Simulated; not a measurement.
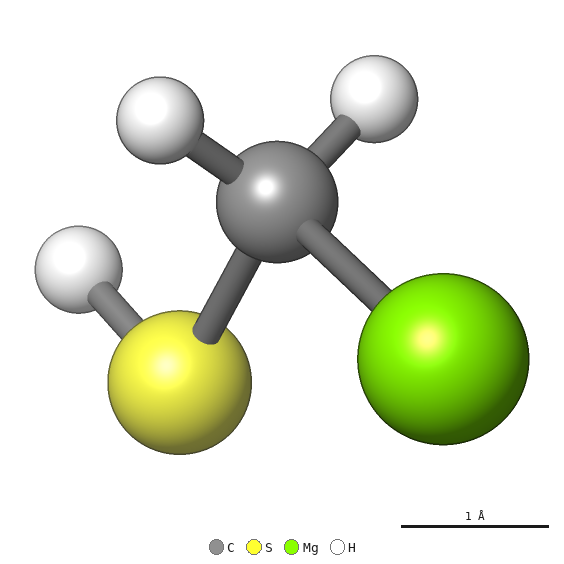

The picture shows a molecular structure as a ball-and-stick model.

The species is neutral and a spin doublet. Computed geometry: PBE0-D4/def2-TZVP optimisation. No frequency run is at hand to confirm it as a minimum.

> Which formula does it have?

CH3MgS, 6 atoms: 1 carbon, 3 hydrogen, 1 magnesium and 1 sulfur.

> How many sets of symmetry-equivalent atoms are there?

5: 1 C, 1 S, 1 Mg, 2 H, 1 H.

> Give the symmetry (Schoenflies symbol).

Cs.

More results for the same structure follow; atom numbers are the same in all pictures, views and colours differ.

## Shape

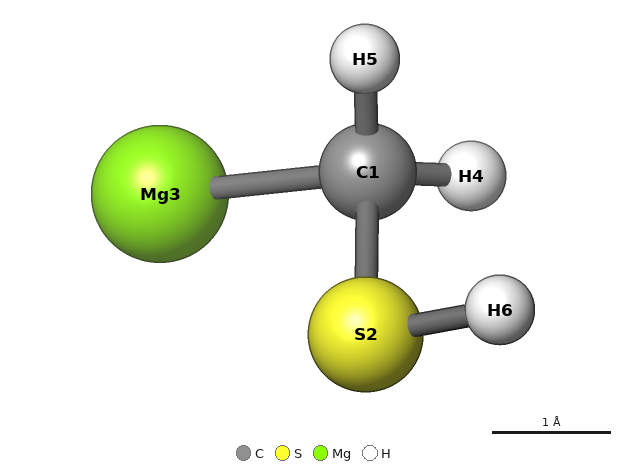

No frequency run is at hand to confirm it as a minimum.

Estimate the angles S2–C1–Mg3, S2–C1–H4, Mg3–C1–H4, H4–C1–H5, C1–S2–H6.

```tsv
angle	degrees
S2–C1–Mg3	106.4
S2–C1–H4	111.5
Mg3–C1–H4	108.9
H4–C1–H5	109.4
C1–S2–H6	101.6
```

## Dipole moment

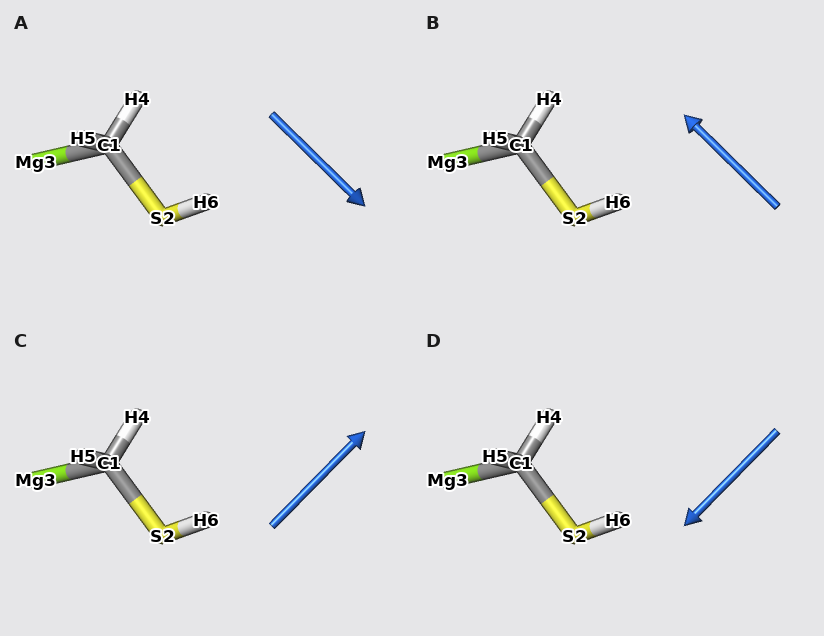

The same molecule four times, each with an arrow. No frequency run is at hand to confirm it as a minimum. Method: UKS PBE0-D4/def2-TZVP.

> Which arrow points along the dipole moment, from the negative to the positive end?

B. The dipole moment is 2.09 D; it points from the side of H6 to the side of Mg3 (the outermost atoms at the two ends).

## Charges

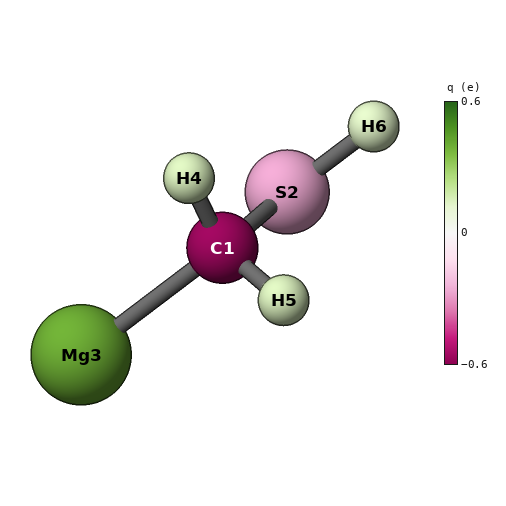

Atoms are coloured by their Mulliken charges. No frequency run is at hand to confirm it as a minimum. Properties computed with UKS PBE0-D4/def2-TZVP.

List the Mulliken charges.

```json
{"atom": "C1", "value (e)": "−0.56"}
{"atom": "S2", "value (e)": "−0.26"}
{"atom": "Mg3", "value (e)": "0.40"}
{"atom": "H4", "value (e)": "0.15"}
{"atom": "H5", "value (e)": "0.15"}
{"atom": "H6", "value (e)": "0.13"}
```

## Electronic properties

No frequency run is at hand to confirm it as a minimum. Method: UHF-CCSD(T), frozen core/def2-TZVPP.

Predict the main results.

- ⟨S²⟩ of the determinant: 0.758
- T1 diagnostic: 0.012

Mulliken values depend strongly on the basis set and can even reverse the polarity of a bond.

Wall times with 6 atoms in the input: PBE0-D4/def2-TZVP, 21 s; CCSD(T)/def2-TZVPP, 80 s. They ran on 2 threads of Arm Neoverse V1. Launch command: `dft run in.yaml --threads 2 --pin off --events-out ev --progress --plain --max-ram 4352MiB`. The times give a sense of scale, and aren't a controlled comparison. The hosts were shared with other jobs. The program was a development build.
